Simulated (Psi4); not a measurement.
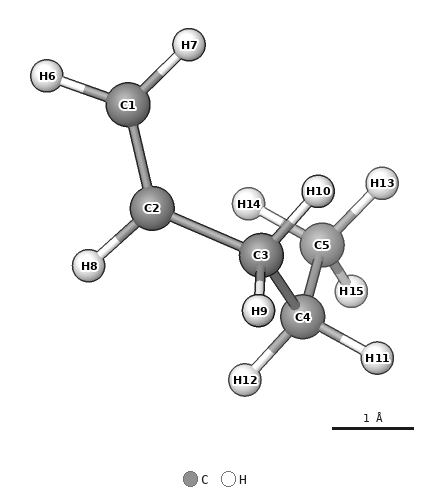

**Figure 1.** The structure (ball-and-stick view, seen at a tilt; atoms are numbered from 1 in the order of the input).

**Single-point calculation, with input and output: C5H10 (part 1 of 2)**

C5H10, SMILES C=CCCC, computed with HF/3-21G, RHF (Psi4 1.11).

The geometry comes from this level: PBE0-D4/def2-TZVP.

Input file (job.dat)
```
memory 1600 MB

molecule geom {
  0 1
  C
  C 1 r2
  C 2 r3 1 a3
  C 3 r4 2 a4 1 d4
  C 4 r5 3 a5 2 d5
  H 1 r6 2 a6 3 d6
  H 1 r7 6 a7 2 d7
  H 2 r8 1 a8 6 d8
  H 3 r9 2 a9 8 d9
  H 3 r10 9 a10 2 d10
  H 4 r11 5 a11 3 d11
  H 4 r12 11 a12 3 d12
  H 5 r13 4 a13 11 d13
  H 5 r14 13 a14 4 d14
  H 5 r15 14 a15 13 d15

  r2 = 1.325553
  r3 = 1.492027
  a3 = 125.47716
  r4 = 1.52928
  a4 = 113.01307
  d4 = -119.8272
  r5 = 1.518528
  a5 = 113.18954
  d5 = 65.65208
  r6 = 1.083901
  a6 = 121.70444
  d6 = 179.91872
  r7 = 1.086003
  a7 = 116.9802
  d7 = -179.72957
  r8 = 1.089913
  a8 = 118.80847
  d8 = 0.58626
  r9 = 1.096745
  a9 = 108.88402
  d9 = -61.27557
  r10 = 1.095479
  a10 = 106.79334
  d10 = 118.23542
  r11 = 1.094605
  a11 = 109.73623
  d11 = -121.66922
  r12 = 1.096119
  a12 = 106.13756
  d12 = -117.16711
  r13 = 1.093913
  a13 = 110.92142
  d13 = -61.46489
  r14 = 1.092458
  a14 = 107.38149
  d14 = 121.77006
  r15 = 1.092318
  a15 = 108.00929
  d15 = -115.95771
  symmetry c1
}

set {
  basis 3-21G
  puream true
  e_convergence 1e-09
  d_convergence 1e-08
  scf_type pk
}

energy_value, wavefunction = energy('scf', return_wfn=True)
oeprop(wavefunction, 'MAYER_INDICES', 'WIBERG_LOWDIN_INDICES', 'LOWDIN_CHARGES', title='SCF')
```

Machine: 1 thread of AMD EPYC (Zen 5), 16 GiB of memory available, shared host.

Run as:
```bash
psi4 -i job.dat -o job.out -n 1
```

Log
```
Psi4 1.11 release

   => Loading Basis Set <=

    Name: 3-21G
    Role: ORBITAL
    Keyword: BASIS

         ---------------------------------------------------------
                                   SCF
                              RHF Reference
                        1 Threads,   1525 MiB Core
         ---------------------------------------------------------

  ==> Geometry <==

    Molecular point group: c1
    Full point group: C1

    Geometry (in Angstrom), charge = 0, multiplicity = 1:

       Center              X                  Y                   Z               Mass
    ------------   -----------------  -----------------  -----------------  -----------------
         C            0.785375220144     0.817659832108    -1.811806314080    12.000000000000
         C            0.785375220144     0.817659832108    -0.486253314080    12.000000000000
         C            0.785375220144    -0.397367791445     0.379686893285    12.000000000000
         C           -0.435736055021    -0.477904952726     1.296801028884    12.000000000000
         C           -1.740893281260    -0.653404614531     0.540698013226    12.000000000000
         H            0.784067054020     1.739809777133    -2.381437023745     1.007825032230
         H            0.791259303435    -0.110120656478    -2.376245202332     1.007825032230
         H            0.774248747860     1.772615426800     0.038957463942     1.007825032230
         H            1.689679872984    -0.391019471134     1.000204732438     1.007825032230
         H            0.837673876437    -1.294527642877    -0.246766050654     1.007825032230
         H           -0.297625280559    -1.310377906288     1.993991319686     1.007825032230
         H           -0.482135294049     0.429048812986     1.910607871172     1.007825032230
         H           -1.730362880699    -1.575343767242    -0.047997970225     1.007825032230
         H           -1.911963801422     0.174045709823    -0.151779654011     1.007825032230
         H           -2.592073578696    -0.703901944715     1.223413718351     1.007825032230

  Running in c1 symmetry.

  Rotational constants: A =      0.30568  B =      0.10145  C =      0.08636 [cm^-1]
  Rotational constants: A =   9163.94665  B =   3041.45676  C =   2588.99545 [MHz]
  Nuclear repulsion =  174.111517287445622

  Charge       = 0
  Multiplicity = 1
  Electrons    = 40
  Nalpha       = 20
  Nbeta        = 20

  ==> Algorithm <==

  SCF Algorithm Type is PK.
  DIIS enabled.
  MOM disabled.
  Fractional occupation disabled.
  Guess Type is SAD.
  Energy threshold   = 1.00e-09
  Density threshold  = 1.00e-08
  Integral threshold = 1.00e-12

  ==> Primary Basis <==

  Basis Set: 3-21G
    Blend: 3-21G
    Number of shells: 45
    Number of basis functions: 65
    Number of Cartesian functions: 65
    Spherical Harmonics?: true
    Max angular momentum: 1

  ==> Integral Setup <==

  Using in-core PK algorithm.
   Calculation information:
      Number of atoms:                  15
      Number of AO shells:              45
      Number of primitives:             75
      Number of atomic orbitals:        65
      Number of basis functions:        65

      Integral cutoff                 1.00e-12
      Number of threads:                 1

  Performing in-core PK
  Using 4603170 doubles for integral storage.
  We computed 468792 shell quartets total.
  Whereas there are 536130 unique shell quartets.

  ==> DiskJK: Disk-Based J/K Matrices <==

    J tasked:                  Yes
    K tasked:                  Yes
    wK tasked:                  No
    Memory [MiB]:             1144
    Schwarz Cutoff:          1E-12

  Minimum eigenvalue in the overlap matrix is 1.0111125343E-02.
  Reciprocal condition number of the overlap matrix is 2.1319153012E-03.
    Using symmetric orthogonalization.

  ==> Pre-Iterations <==

  SCF Guess: Superposition of Atomic Densities via on-the-fly atomic UHF (no occupation information).

   -------------------------
    Irrep   Nso     Nmo
   -------------------------
     A         65      65
   -------------------------
    Total      65      65
   -------------------------

  ==> Iterations <==

                        Total Energy        Delta E     RMS |[F,P]|

   @RHF iter SAD:  -193.07548259809957   -1.93075e+02   0.00000e+00
   @RHF iter   1:  -193.97907202454792   -9.03589e-01   5.40366e-03 DIIS/ADIIS
   @RHF iter   2:  -194.05240012107879   -7.33281e-02   1.94778e-03 DIIS/ADIIS
   @RHF iter   3:  -194.06066428133434   -8.26416e-03   3.70677e-04 DIIS/ADIIS
   @RHF iter   4:  -194.06122140201023   -5.57121e-04   7.70697e-05 DIIS
   @RHF iter   5:  -194.06123793915341   -1.65371e-05   2.62393e-05 DIIS
   @RHF iter   6:  -194.06124001738277   -2.07823e-06   4.54946e-06 DIIS
   @RHF iter   7:  -194.06124011480577   -9.74230e-08   2.38089e-06 DIIS
   @RHF iter   8:  -194.06124014256534   -2.77596e-08   5.93240e-07 DIIS
   @RHF iter   9:  -194.06124014474386   -2.17852e-09   1.33762e-07 DIIS
   @RHF iter  10:  -194.06124014482913   -8.52651e-11   3.84153e-08 DIIS
   @RHF iter  11:  -194.06124014483626   -7.13385e-12   6.39477e-09 DIIS
  Energy and wave function converged.

  ==> Post-Iterations <==

    Orbital Energies [Eh]
    ---------------------

    Doubly Occupied:

       1A    -11.172503     2A    -11.164335     3A    -11.162662
       4A    -11.159568     5A    -11.148957     6A     -1.093071
       7A     -1.021215     8A     -0.926411     9A     -0.812562
      10A     -0.750137    11A     -0.636814    12A     -0.625578
      13A     -0.604330    14A     -0.562436    15A     -0.537778
      16A     -0.494413    17A     -0.485005    18A     -0.467397
      19A     -0.457886    20A     -0.357229

    Virtual:

      21A      0.188524    22A      0.276748    23A      0.290033
      24A      0.307164    25A      0.328351    26A      0.339521
      27A      0.347689    28A      0.364514    29A      0.376286
      30A      0.378518    31A      0.386993    32A      0.434081
      33A      0.457980    34A      0.528943    35A      0.603075
      36A      0.862325    37A      0.903619    38A      0.939500
      39A      0.949732    40A      0.982658    41A      1.042004
      42A      1.045631    43A      1.075805    44A      1.103915
      45A      1.118393    46A      1.128023    47A      1.187888
      48A      1.225195    49A      1.287115    50A      1.305806
      51A      1.343035    52A      1.361448    53A      1.376557
      54A      1.384707    55A      1.402734    56A      1.434118
      57A      1.446477    58A      1.475024    59A      1.596969
      60A      1.651344    61A      1.750089    62A      1.928403
      63A      2.122171    64A      2.370496    65A      2.506828

    Final Occupation by Irrep:
              A
    DOCC [    20 ]
    NA   [    20 ]
    NB   [    20 ]

  @RHF Final Energy:  -194.06124014483626

   => Energetics <=

    Nuclear Repulsion Energy =            174.1115172874456221
    One-Electron Energy =                -605.0649387326376427
    Two-Electron Energy =                 236.8921813003557588
    Total Energy =                       -194.0612401448362618

Computation Completed

Properties will be evaluated at   0.000000,   0.000000,   0.000000 [a0]

Properties computed using the SCF density matrix

 Multipole Moments:

 ------------------------------------------------------------------------------------
     Multipole            Electronic (a.u.)      Nuclear  (a.u.)        Total (a.u.)
 ------------------------------------------------------------------------------------

 L = 1.  Multiply by 2.5417464519 to convert [e a0] to [Debye]
 Dipole X            :          1.9985915           -2.0035898           -0.0049983
 Dipole Y            :          1.1676378           -1.1903722           -0.0227344
 Dipole Z            :         -0.7936782            0.9027355            0.1090573
 Magnitude           :                                                    0.1115138

 ------------------------------------------------------------------------------------

	total time  =          0 seconds =       0.00 minutes

Properties will be evaluated at   0.000000,   0.000000,   0.000000 [a0]

Properties computed using the SCF density matrix

  Lowdin Charges: (a.u.)
   Center  Symbol    Alpha    Beta     Spin     Total
       1     C     3.10635  3.10635  0.00000 -0.21271
       2     C     3.04596  3.04596  0.00000 -0.09192
       3     C     3.07947  3.07947  0.00000 -0.15894
       4     C     3.07796  3.07796  0.00000 -0.15591
       5     C     3.12878  3.12878  0.00000 -0.25755
       6     H     0.45306  0.45306  0.00000  0.09388
       7     H     0.45467  0.45467  0.00000  0.09066
       8     H     0.45474  0.45474  0.00000  0.09051
       9     H     0.45451  0.45451  0.00000  0.09098
      10     H     0.45700  0.45700  0.00000  0.08599
      11     H     0.45879  0.45879  0.00000  0.08242
      12     H     0.45997  0.45997  0.00000  0.08007
      13     H     0.45801  0.45801  0.00000  0.08399
      14     H     0.45361  0.45361  0.00000  0.09277
      15     H     0.45712  0.45712  0.00000  0.08576

  Total alpha = 20.00000, Total beta = 20.00000, Total charge = -0.00000

  Mayer Bond Indices:

  Irrep: 1 Size: 15 x 15

                 1                   2                   3                   4                   5

    1     0.00000000000000     1.89223814409846    -0.02996489134493     0.01224889218697     0.00271831299853
    2     1.89223814409846     0.00000000000000     0.93000987036841    -0.02306113542507    -0.00017736585834
    3    -0.02996489134493     0.93000987036841     0.00000000000000     0.89589325351811    -0.02250412553197
    4     0.01224889218697    -0.02306113542507     0.89589325351811     0.00000000000000     0.91221193576551
    5     0.00271831299853    -0.00017736585834    -0.02250412553197     0.91221193576551     0.00000000000000
    6     0.94416203029259    -0.01968996754303     0.00435231291272     0.00034734000692     0.00002822616263
    7     0.94596630027953    -0.02133715319350     0.00173477465497     0.00015467797740     0.00003851478469
    8    -0.01801526073116     0.93564008079784    -0.01203555964746    -0.00000766685453     0.00008871047483
    9     0.01387816493648    -0.01459288937537     0.91746711151838    -0.01098673525288     0.00314623965719
   10     0.00162492161364    -0.01494035199974     0.92728686511557    -0.01099407803839    -0.00012935611207
   11     0.00193535063313     0.00311265969155    -0.01010599334144     0.92654565093092    -0.01169903827607
   12     0.00020540670116    -0.00007848850139    -0.01049924268225     0.92408646751327    -0.01144864431595
   13     0.00019838905034     0.00003181519090     0.00004329613030    -0.00959575846076     0.93008016381394
   14     0.00384245670235     0.00468082892459    -0.00034210792644    -0.00939900307400     0.92133910400539
   15     0.00009507528768     0.00032160855471     0.00328949069664    -0.00849802513554     0.93324801085613
```

The Psi4 run behind this (15 atoms in its input) took 1.1 s on one thread of AMD EPYC 9R45 (Zen 5). The machine was shared with other jobs, which can slow a run.
